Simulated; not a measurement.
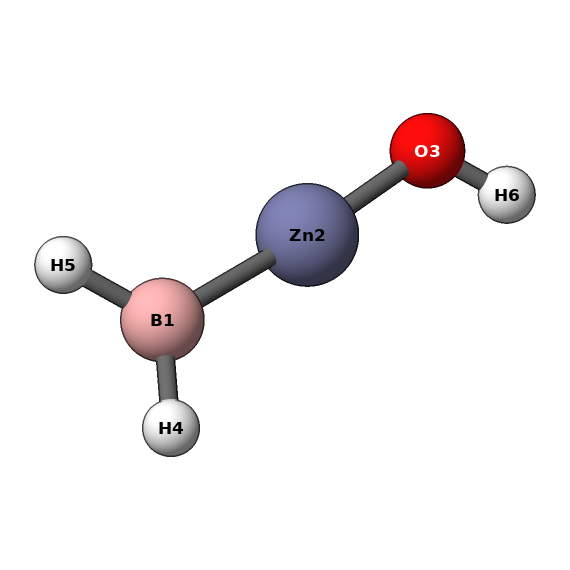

The questions are on Mulliken charges. The geometry was computed by an optimisation with PBE0-D4/def2-TZVP. No frequency run is at hand to confirm it as a minimum. Properties computed with RKS PBE0-D4/def2-TZVP.

### Which atom carries the highest charge (most positive or least negative)?

H6 (0.31 e).

### And the lowest?

O3 (−0.67 e).

Give the Mulliken charges atom by atom.

```csv
atom,value (e)
B1,−0.01
Zn2,0.30
O3,−0.67
H4,0.03
H5,0.03
H6,0.31
```

Mulliken values depend strongly on the basis set and can even reverse the polarity of a bond.

The PBE0-D4/def2-TZVP relaxation behind this (6 atoms in its input) took 27 s of wall time on 2 threads of Intel Xeon Platinum 8259CL. The host was shared, so the time is rough. The program was a development build.
